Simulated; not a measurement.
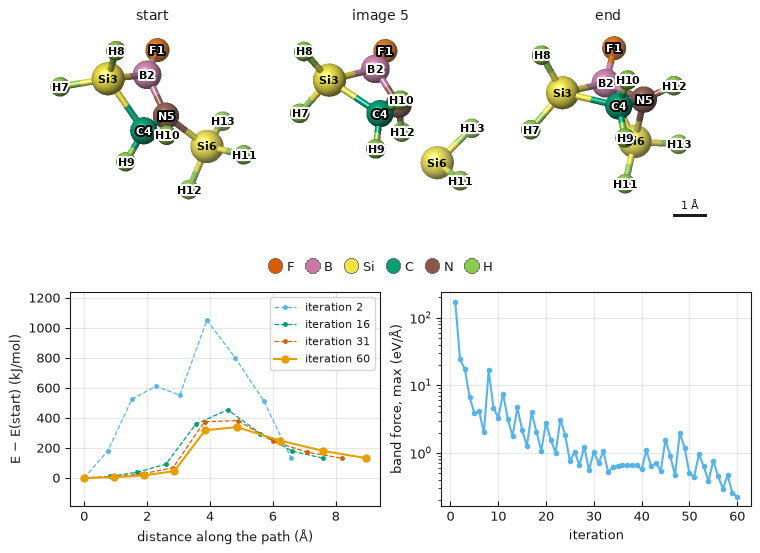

A search for the minimum-energy path of CH7BFNSi2 by the nudged elastic band. Images are numbered from 0 (start) to 8 (end). The plot follows the band through its iterations. Style: ball-and-stick. Shown from a free direction.

Computed with RKS PBE0-D4/def2-SVP. Settings: 7 movable images; climbing image; force threshold 0.05 eV/Å; iteration limit 60; optimiser L-BFGS; starting path through a guess of the saddle point.

Question: Judge this run.

Answer: The result isn't final. The band hadn't converged when the run stopped after 60 iterations. The largest component of the band force went from 170 to 0.23 eV/Å. The barrier read from it is provisional: over the last two iterations the highest image moved from 340.0 kJ/mol to 338.5 kJ/mol. The first iteration put the highest image at 3124.6 kJ/mol. The energy climbs by 338.5 kJ/mol to image 5 and then falls by 206.9 kJ/mol, so the end point sits at +131.6 kJ/mol.

Cost: 15 min on 2 threads of Intel(R) Xeon(R) 6975P-C (Granite Rapids), on a shared host, peak memory 0.37 GiB.
